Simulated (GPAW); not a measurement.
**A carbon nanotube (3, 3); one C replaced by Si: transmission at several levels**

Wanted: the zero-bias transmission of a carbon nanotube (3, 3); one C replaced by Si on a ladder of levels, with run times.

Main program and level: GPAW 26.7.0; GPAW LCAO, PAW setups; Landauer transmission from Green's functions with principal layers (ASE), zero bias.

### 1. The starting structure

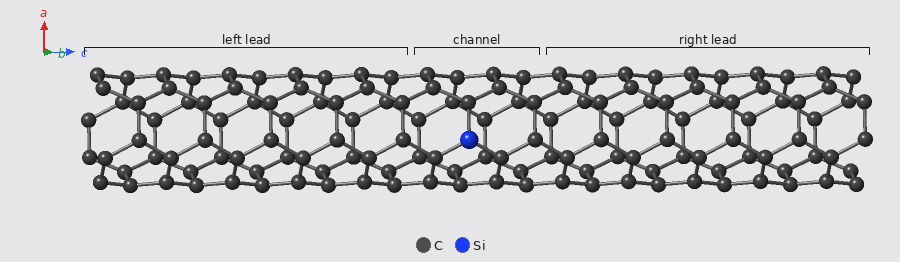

The cell as given, from the side, with the c axis across the page (carbon dark grey, silicon blue).

The cell holds 144 atoms: 143 C and 1 Si. Cell: a = 12.068 Å, b = 12.068 Å, c = 29.514 Å, α = 90.0°, β = 90.0°, γ = 90.0°. Regions: left lead, 60 atoms (60 C); channel, 24 atoms (23 C and 1 Si); right lead, 60 atoms (60 C). Vacuum lies along a and b. The structure is stacked along c, and the current runs across the ab planes.

### 2. Single-zeta polarised basis

One radial function a shell plus polarisation makes the matrices smaller; the question is what that costs.

run.py

```python
import json
import numpy as np
from ase import Atoms
from ase.transport.calculators import TransportCalculator
from gpaw import GPAW, FermiDirac
from gpaw.lcao.tools import get_lcao_hamiltonian
from scipy.linalg import eigh

# The junction with lead layers at both ends, along the third cell vector
device = Atoms(
    ['C', 'C', 'C', 'C', 'C', 'C', 'C', 'C', 'C', 'C', 'C', 'C', 'C', 'C', 'C', 'C', 'C', 'C', 'C', 'C', 'C', 'C', 'C', 'C', 'C', 'C', 'C', 'C', 'C', 'C', 'C', 'C', 'C', 'C', 'C', 'C', 'C', 'C', 'C', 'C', 'C', 'C', 'C', 'C', 'C', 'C', 'C', 'C', 'C', 'C', 'C', 'C', 'C', 'C', 'C', 'C', 'C', 'C', 'C', 'C', 'C', 'C', 'C', 'C', 'C', 'C', 'C', 'C', 'Si', 'C', 'C', 'C', 'C', 'C', 'C', 'C', 'C', 'C', 'C', 'C', 'C', 'C', 'C', 'C', 'C', 'C', 'C', 'C', 'C', 'C', 'C', 'C', 'C', 'C', 'C', 'C', 'C', 'C', 'C', 'C', 'C', 'C', 'C', 'C', 'C', 'C', 'C', 'C', 'C', 'C', 'C', 'C', 'C', 'C', 'C', 'C', 'C', 'C', 'C', 'C', 'C', 'C', 'C', 'C', 'C', 'C', 'C', 'C', 'C', 'C', 'C', 'C', 'C', 'C', 'C', 'C', 'C', 'C', 'C', 'C', 'C', 'C', 'C', 'C'],
    positions=[
        [4.12267, 6.72967, 0.61488],
        [5.01700, 7.79550, 0.61488],
        [5.01700, 4.27250, 0.61488],
        [6.38720, 4.03090, 0.61488],
        [7.59213, 7.34143, 0.61488],
        [8.06800, 6.03400, 0.61488],
        [4.00000, 6.03400, 1.84463],
        [4.47587, 4.72657, 1.84463],
        [5.68080, 8.03710, 1.84463],
        [7.05100, 7.79550, 1.84463],
        [7.05100, 4.27250, 1.84463],
        [7.94534, 5.33833, 1.84463],
        [4.12267, 6.72967, 3.07439],
        [5.01700, 7.79550, 3.07439],
        [5.01700, 4.27250, 3.07439],
        [6.38720, 4.03090, 3.07439],
        [7.59213, 7.34143, 3.07439],
        [8.06800, 6.03400, 3.07439],
        [4.00000, 6.03400, 4.30415],
        [4.47587, 4.72657, 4.30415],
        [5.68080, 8.03710, 4.30415],
        [7.05100, 7.79550, 4.30415],
        [7.05100, 4.27250, 4.30415],
        [7.94534, 5.33833, 4.30415],
        [4.12267, 6.72967, 5.53390],
        [5.01700, 7.79550, 5.53390],
        [5.01700, 4.27250, 5.53390],
        [6.38720, 4.03090, 5.53390],
        [7.59213, 7.34143, 5.53390],
        [8.06800, 6.03400, 5.53390],
[... 108 atom lines left out ...]
        [4.00000, 6.03400, 28.89927],
        [4.47587, 4.72657, 28.89927],
        [5.68080, 8.03710, 28.89927],
        [7.05100, 7.79550, 28.89927],
        [7.05100, 4.27250, 28.89927],
        [7.94534, 5.33833, 28.89927]],
    cell=[[12.068, 0.0, 0.0], [0.0, 12.068, 0.0], [0.0, 0.0, 29.51415]],
    pbc=True)

# One principal layer of the lead: the first 36 atoms of the device
lead = Atoms(
    ['C', 'C', 'C', 'C', 'C', 'C', 'C', 'C', 'C', 'C', 'C', 'C', 'C', 'C', 'C', 'C', 'C', 'C', 'C', 'C', 'C', 'C', 'C', 'C', 'C', 'C', 'C', 'C', 'C', 'C', 'C', 'C', 'C', 'C', 'C', 'C'],
    positions=[
        [4.12267, 6.72967, 0.61488],
        [5.01700, 7.79550, 0.61488],
        [5.01700, 4.27250, 0.61488],
        [6.38720, 4.03090, 0.61488],
        [7.59213, 7.34143, 0.61488],
        [8.06800, 6.03400, 0.61488],
        [4.00000, 6.03400, 1.84463],
        [4.47587, 4.72657, 1.84463],
        [5.68080, 8.03710, 1.84463],
        [7.05100, 7.79550, 1.84463],
        [7.05100, 4.27250, 1.84463],
        [7.94534, 5.33833, 1.84463],
        [4.12267, 6.72967, 3.07439],
        [5.01700, 7.79550, 3.07439],
        [5.01700, 4.27250, 3.07439],
        [6.38720, 4.03090, 3.07439],
        [7.59213, 7.34143, 3.07439],
        [8.06800, 6.03400, 3.07439],
        [4.00000, 6.03400, 4.30415],
        [4.47587, 4.72657, 4.30415],
        [5.68080, 8.03710, 4.30415],
        [7.05100, 7.79550, 4.30415],
        [7.05100, 4.27250, 4.30415],
        [7.94534, 5.33833, 4.30415],
        [4.12267, 6.72967, 5.53390],
        [5.01700, 7.79550, 5.53390],
        [5.01700, 4.27250, 5.53390],
        [6.38720, 4.03090, 5.53390],
        [7.59213, 7.34143, 5.53390],
        [8.06800, 6.03400, 5.53390],
        [4.00000, 6.03400, 6.76366],
        [4.47587, 4.72657, 6.76366],
        [5.68080, 8.03710, 6.76366],
        [7.05100, 7.79550, 6.76366],
        [7.05100, 4.27250, 6.76366],
        [7.94534, 5.33833, 6.76366]],
    cell=[[12.068, 0.0, 0.0], [0.0, 12.068, 0.0], [0.0, 0.0, 7.37854]],
    pbc=True)

settings = dict(mode='lcao', basis='szp(dzp)', xc='PBE', h=0.2,
                occupations=FermiDirac(0.1), maxiter=250,
                mixer=dict(beta=0.1, nmaxold=8, weight=100.0),
                convergence=dict(density=0.0001))
energies = np.arange(-3, 3 + 1e-9, 0.075)
eta = 0.0001
n1, n2 = 1, 1
# k and -k transmit alike, so half of the mesh across the current serves
mesh = [(i, j) for i in range(n1) for j in range(n2) if (i, j) <= (-i % n1, -j % n2)]
weights = np.array([1 if (i, j) == (-i % n1, -j % n2) else 2 for i, j in mesh]) / (n1 * n2)

# [... helper functions left out ...]
fermi_lead = ground_state(lead, (1, 1, 15), 'lead.txt')
fermi_device = ground_state(device, (1, 1, 3), 'device.txt')
# [... loop over the mesh left out, but for ...]
        # Shift the lead onto the potential of the device's first layer
        shift = ((H[:, 0, 0] - H0[:, 0, 0]) / S0[0, 0]).real.mean()
# [...]
kT = 8.617333e-5 * 500
bias = [0.1, 0.2, 0.5, 1.0, 1.5, 2.0]
# [... integrals and printing left out ...]
```

Run with:

```
$ OMP_NUM_THREADS=1 OPENBLAS_NUM_THREADS=1 python run.py
```

Log:

```text
basis functions: device 1296, principal layer 324
Fermi level: lead -2.5809 eV, device -2.5283 eV; lead shifted by 0.0018 eV
largest coupling past the next layer 5.44e-15 eV, largest misfit of the first layer 0.015 eV
  E-E_F (eV)   T (one spin)  [channel counts left out]
    -3.000    4.6441e+00
    -2.925    4.6399e+00
    -2.850    4.6327e+00
    -2.775    4.6221e+00
    -2.700    4.6064e+00
    -2.625    4.5844e+00
    -2.550    4.5533e+00
    -2.475    4.5076e+00
    -2.400    4.4325e+00
    -2.325    4.2846e+00
    -2.250    3.8035e+00
    -2.175    9.4011e-01
    -2.100    9.1319e-01
    -2.025    9.6323e-01
    -1.950    9.7332e-01
    -1.875    9.7773e-01
[...]
2.475    4.3741e+00
     2.550    4.3730e+00
     2.625    4.3711e+00
     2.700    4.3684e+00
     2.775    4.3649e+00
     2.850    4.3604e+00
     2.925    4.3545e+00
     3.000    4.3467e+00
conductance at 500 K: 1.9223 G0 a cell; thermopower -0.06619 uV/K
current from the zero-bias T(E) at 0.1 V: 14.894 uA
current from the zero-bias T(E) at 0.2 V: 29.785 uA
current from the zero-bias T(E) at 0.5 V: 74.402 uA
current from the zero-bias T(E) at 1.0 V: 148.37 uA
current from the zero-bias T(E) at 1.5 V: 224.23 uA
current from the zero-bias T(E) at 2.0 V: 339.78 uA
```

Run time: 12 min. Hardware: 1 thread of Intel Xeon 6975P-C (Granite Rapids), shared host; peak memory 2.4 GiB.

Numbers from this step:

| Item | Value |
| --- | --- |
| conductance | 1.922 G₀ |
| largest coupling past the next principal layer | 5.44e-15 eV |
| largest misfit of the first principal layer | 0.01508 eV |
| shift that aligns the lead | 0.001816 eV |
| basis functions of the junction | 1296 |
| basis functions of a principal layer | 324 |
| transmission at the Fermi level (one spin) | 1.922 |

One spin. Transmission, zone mean against energy, zero at the Fermi level:

| energy (eV) | transmission, zone mean |
| --- | --- |
| -3.000 | 4.64 |
| -2.475 | 4.51 |
| -2.025 | 0.963 |
| -1.500 | 0.987 |
| -0.975 | 1.84 |
| -0.525 | 1.90 |
| 0.000 | 1.92 |
| 0.525 | 1.90 |
| 0.975 | 4.97 |
| 1.500 | 4.23 |
| 2.025 | 4.36 |
| 2.475 | 4.37 |
| 3.000 | 4.35 |

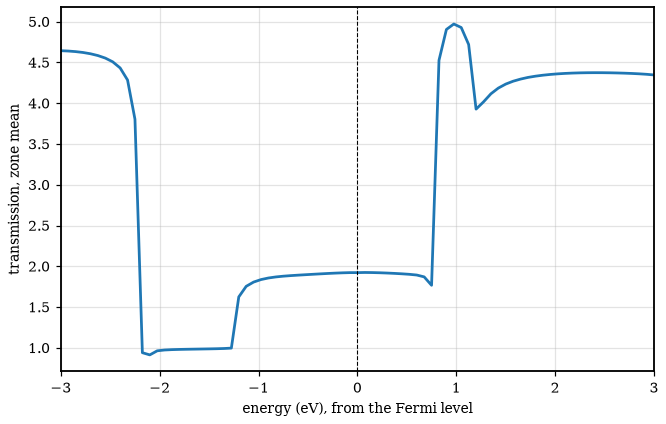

Transmission, zone mean, plotted against energy.

Not self-consistent under bias; the bias window is split evenly. Current through one cell, from the zero-bias transmission against bias:

| bias (V) | current through one cell, from the zero-bias transmission (μA) |
| --- | --- |
| 0.100 | 14.9 |
| 0.200 | 29.8 |
| 0.500 | 74.4 |
| 1.000 | 148 |
| 1.500 | 224 |
| 2.000 | 340 |

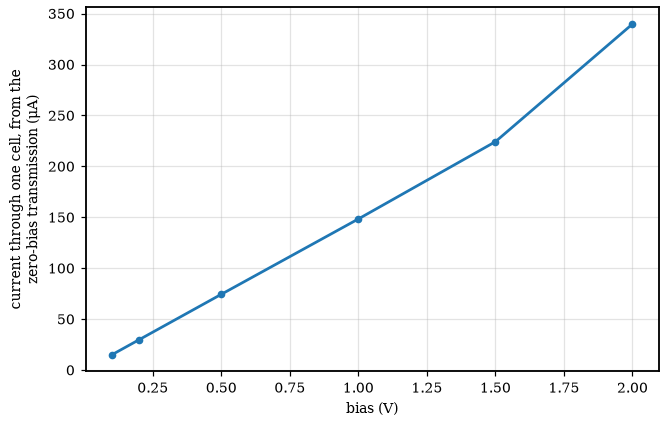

Current through one cell, from the zero-bias transmission against bias.

Table of transmission of the three most open eigenchannels by energy, zero at the Fermi level:

| energy (eV) | channel 1 | channel 2 | channel 3 |
| --- | --- | --- | --- |
| -3.0000 | 0.999 | 0.998 | 0.996 |
| -2.7750 | 0.999 | 0.998 | 0.993 |
| -2.4750 | 0.999 | 0.997 | 0.987 |
| -2.2500 | 0.998 | 0.959 | 0.915 |
| -2.0250 | 0.963 | 1.4e-10 | 2.4e-11 |
| -1.7250 | 0.982 | 0 | 0 |
| -1.5000 | 0.987 | 0 | 0 |
| -1.2750 | 0.996 | 4.1e-10 | 0 |
| -0.9750 | 0.988 | 0.849 | 0 |
| -0.7500 | 0.989 | 0.890 | 0 |
| -0.5250 | 0.990 | 0.907 | 0 |
| -0.2250 | 0.991 | 0.925 | 0 |
| 0.0000 | 0.995 | 0.927 | 0 |
| 0.2250 | 0.987 | 0.933 | 0 |
| 0.5250 | 0.976 | 0.926 | 2.1e-11 |
| 0.7500 | 0.985 | 0.782 | 2.7e-6 |
| 0.9750 | 0.998 | 0.996 | 0.995 |
| 1.2750 | 0.998 | 0.997 | 0.996 |
| 1.5000 | 0.998 | 0.998 | 0.997 |
| 1.7250 | 0.999 | 0.998 | 0.996 |
| 2.0250 | 0.999 | 0.998 | 0.996 |
| 2.2500 | 0.998 | 0.998 | 0.994 |
| 2.4750 | 0.998 | 0.996 | 0.991 |
| 2.7750 | 0.998 | 0.993 | 0.988 |
| 3.0000 | 0.997 | 0.991 | 0.988 |

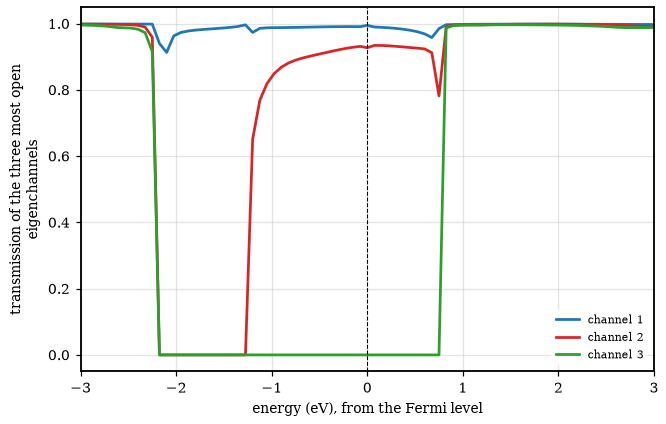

Transmission of the three most open eigenchannels against energy.

Couplings past the next layer reach 5.4e-15 eV, small enough to drop; the matrix elements of the cell's first layer differ from the bulk lead's by up to 0.015 eV. That layer keeps its own values in the calculation, and only beyond it is the lead taken as perfect.

### 3. GPAW, sz, basis sz(dzp)

The minimal basis is the cheapest rung: no second zeta and no polarisation.

run.py: that of step 2 with these lines changed.

```diff
@@ -95,3 +95,3 @@
 
-settings = dict(mode='lcao', basis='szp(dzp)', xc='PBE', h=0.2,
+settings = dict(mode='lcao', basis='sz(dzp)', xc='PBE', h=0.2,
                 occupations=FermiDirac(0.1), maxiter=250,
```

Log:

```text
basis functions: device 576, principal layer 144
Fermi level: lead -3.6555 eV, device -3.6021 eV; lead shifted by -0.0007 eV
largest coupling past the next layer 4.68e-15 eV, largest misfit of the first layer 0.009 eV
  E-E_F (eV)   T (one spin)  [channel counts left out]
    -3.000    4.7860e+00
    -2.925    4.7810e+00
    -2.850    4.7739e+00
    -2.775    4.7637e+00
    -2.700    4.7496e+00
    -2.625    4.7300e+00
    -2.550    4.7024e+00
    -2.475    4.6613e+00
    -2.400    4.5916e+00
    -2.325    4.4427e+00
    -2.250    3.8143e+00
    -2.175    9.1585e-01
    -2.100    9.8375e-01
    -2.025    9.8801e-01
    -1.950    9.8957e-01
    -1.875    9.9046e-01
[...]
2.475    4.5709e+00
     2.550    4.5692e+00
     2.625    4.5664e+00
     2.700    4.5626e+00
     2.775    4.5579e+00
     2.850    4.5521e+00
     2.925    4.5456e+00
     3.000    4.5383e+00
conductance at 500 K: 1.9531 G0 a cell; thermopower 0.01882 uV/K
current from the zero-bias T(E) at 0.1 V: 15.13 uA
current from the zero-bias T(E) at 0.2 V: 30.249 uA
current from the zero-bias T(E) at 0.5 V: 75.522 uA
current from the zero-bias T(E) at 1.0 V: 150.69 uA
current from the zero-bias T(E) at 1.5 V: 225.37 uA
current from the zero-bias T(E) at 2.0 V: 298.68 uA
```

It took 2.7 min on 1 thread; peak memory 1.8 GiB.

Numbers from this step:

```
conductance                                    : 1.953 G₀
largest coupling past the next principal layer : 4.68e-15 eV
largest misfit of the first principal layer    : 0.009416 eV
shift that aligns the lead                     : -7.25e-4 eV
basis functions of the junction                : 576
basis functions of a principal layer           : 144
transmission at the Fermi level (one spin)     : 1.959
```

One spin. The transmission, zone mean by energy, zero at the Fermi level:

| energy (eV) | transmission, zone mean |
| --- | --- |
| -3.000 | 4.79 |
| -2.475 | 4.66 |
| -2.025 | 0.988 |
| -1.500 | 0.994 |
| -0.975 | 1.92 |
| -0.525 | 1.94 |
| 0.000 | 1.96 |
| 0.525 | 1.93 |
| 0.975 | 1.85 |
| 1.500 | 4.39 |
| 2.025 | 4.56 |
| 2.475 | 4.57 |
| 3.000 | 4.54 |

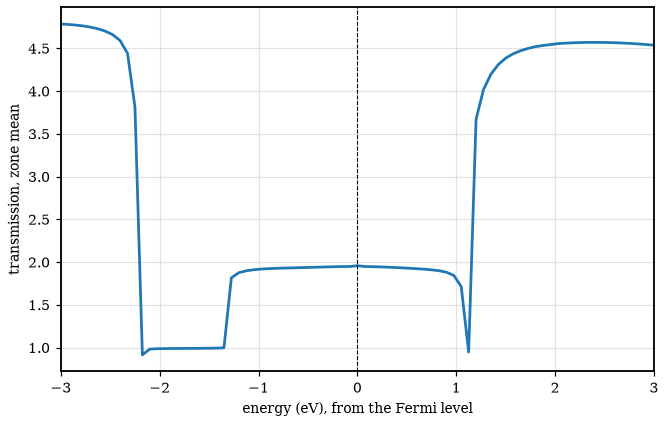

Transmission, zone mean, plotted against energy.

Not self-consistent under bias; the bias window is split evenly. Current through one cell, from the zero-bias transmission against bias:

| bias (V) | current through one cell, from the zero-bias transmission (μA) |
| --- | --- |
| 0.100 | 15.1 |
| 0.200 | 30.2 |
| 0.500 | 75.5 |
| 1.000 | 151 |
| 1.500 | 225 |
| 2.000 | 299 |

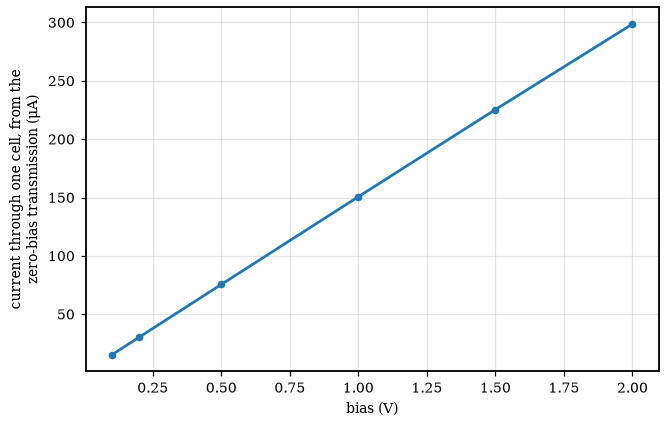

Current through one cell, from the zero-bias transmission, plotted against bias.

Table of transmission of the three most open eigenchannels by energy, zero at the Fermi level:

| energy (eV) | channel 1 | channel 2 | channel 3 |
| --- | --- | --- | --- |
| -3.000 | 0.999 | 0.998 | 0.997 |
| -2.475 | 0.999 | 0.997 | 0.989 |
| -2.025 | 0.988 | 4.5e-11 | 1.4e-11 |
| -1.500 | 0.994 | 0 | 0 |
| -0.975 | 0.983 | 0.937 | 0 |
| -0.525 | 0.989 | 0.948 | 0 |
| 0.000 | 0.991 | 0.968 | 0 |
| 0.525 | 0.984 | 0.945 | 0 |
| 0.975 | 0.936 | 0.910 | 6.2e-11 |
| 1.500 | 0.998 | 0.998 | 0.997 |
| 2.025 | 0.999 | 0.999 | 0.997 |
| 2.475 | 0.999 | 0.998 | 0.996 |
| 3.000 | 0.998 | 0.995 | 0.994 |

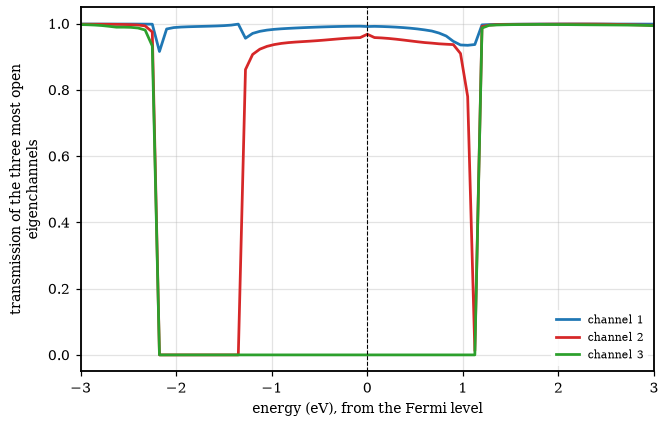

Transmission of the three most open eigenchannels, plotted against energy.

The transmission at the Fermi level comes to 1.96. The current reaches 299 μA at 2 V, close to what the ratio of current to bias at 0.1 V would give.

### 4. RPBE in the szp basis: xc = "RPBE"

Back in the szp basis, the functional changes from PBE to RPBE, to set the spread between functionals beside that between bases.

run.py: that of step 3 with these lines changed.

```diff
@@ -95,3 +95,3 @@
 
-settings = dict(mode='lcao', basis='sz(dzp)', xc='PBE', h=0.2,
+settings = dict(mode='lcao', basis='szp(dzp)', xc='RPBE', h=0.2,
                 occupations=FermiDirac(0.1), maxiter=250,
```

Log:

```text
basis functions: device 1296, principal layer 324
Fermi level: lead -2.4683 eV, device -2.4159 eV; lead shifted by 0.0012 eV
largest coupling past the next layer 3.66e-15 eV, largest misfit of the first layer 0.014 eV
  E-E_F (eV)   T (one spin)  [channel counts left out]
    -3.000    4.6399e+00
    -2.925    4.6350e+00
    -2.850    4.6273e+00
[...]
2.925    4.3539e+00
     3.000    4.3468e+00
conductance at 500 K: 1.922 G0 a cell; thermopower -0.06272 uV/K
current from the zero-bias T(E) at 0.1 V: 14.891 uA
current from the zero-bias T(E) at 0.2 V: 29.776 uA
current from the zero-bias T(E) at 0.5 V: 74.36 uA
current from the zero-bias T(E) at 1.0 V: 148.27 uA
current from the zero-bias T(E) at 1.5 V: 224.4 uA
current from the zero-bias T(E) at 2.0 V: 340.84 uA
```

Run time: 12 min. Hardware: 1 thread; peak memory 2.4 GiB.

This step gave:

- conductance: 1.922 G₀
- largest coupling past the next principal layer: 3.66e-15 eV
- largest misfit of the first principal layer: 0.01403 eV
- shift that aligns the lead: 0.001181 eV
- basis functions of the junction: 1296
- basis functions of a principal layer: 324
- transmission at the Fermi level (one spin): 1.924

One spin. Transmission, zone mean against energy, zero at the Fermi level:

| energy (eV) | transmission, zone mean |
| --- | --- |
| -3.000 | 4.64 |
| -2.475 | 4.49 |
| -2.025 | 0.966 |
| -1.500 | 0.987 |
| -0.975 | 1.84 |
| -0.525 | 1.90 |
| 0.000 | 1.92 |
| 0.525 | 1.90 |
| 0.975 | 4.98 |
| 1.500 | 4.22 |
| 2.025 | 4.35 |
| 2.475 | 4.37 |
| 3.000 | 4.35 |

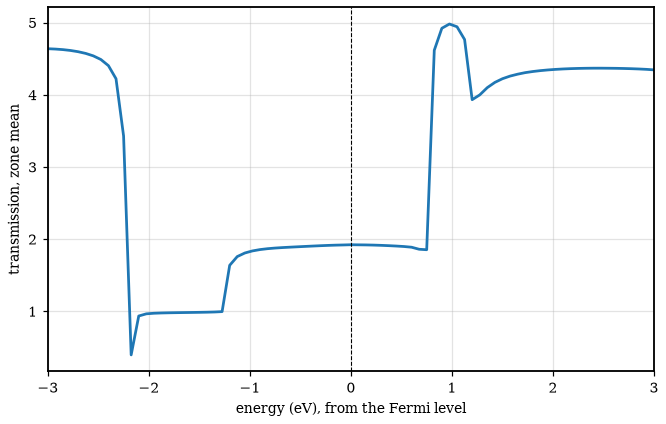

Transmission, zone mean against energy.

The conductance equals that of the szp run to 0.2 %.

### 5. All levels side by side

Times are for 1 thread of Intel Xeon 6975P-C (Granite Rapids), shared host. The series side by side:

| no. | run | conductance (G₀) | time | memory (GiB) |
| --- | --- | --- | --- | --- |
| 1 | szp | 1.922 | 12 min | 2.4 |
| 2 | sz | 1.953 | 2.7 min | 1.8 |
| 3 | szp RPBE | 1.922 | 12 min | 2.4 |

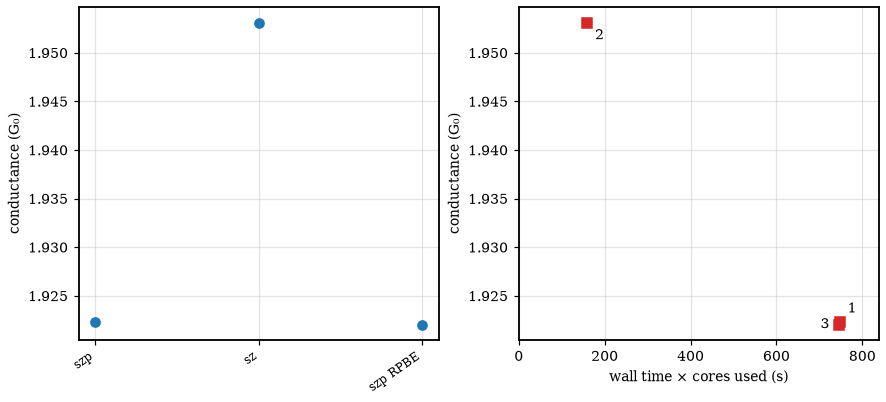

The series as plots; the last panel sets the first result against cost, with the runs numbered as in the table.

[end of part 1 of 2]

[Logs are printed without paths, hosts, clocks, repeated set-up lines and the standing remarks that a program may print on its own settings, such as how far it seeks lower states.]

[Hosts, paths, dates, database ids (printed as entryN), source tags and the programs' standing remarks are cut or masked in the printed files.]
